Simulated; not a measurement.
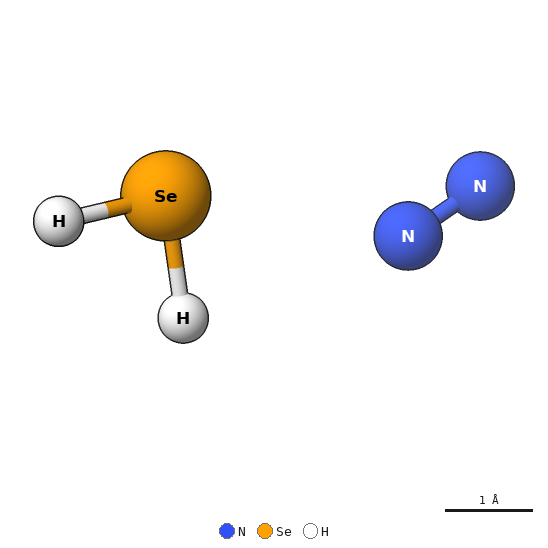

Figure made from data computed with an electronic-structure code.

Rendered structure (ball-and-stick style). Every bond is drawn as one stick, whatever its order.

Geometry: a pair of rigid molecules at a changed separation.

**What is the molecular formula?**

H₂N₂Se, 5 atoms: 2 hydrogen, 2 nitrogen and 1 selenium. Judged by distances it falls into 2 fragments: N2, H2Se.

**How many bonds of each kind are drawn?**

2 Se–H, 1 N–N.

**Give a SMILES string for it.**

N#N.[SeH2]

The PBE-D4/def2-TZVPPD run behind this (5 atoms in its input) took 1.1 s (wall time) on 2 threads of Intel Xeon Platinum 8488C. The host was shared, so the time is rough. The program was a development build.
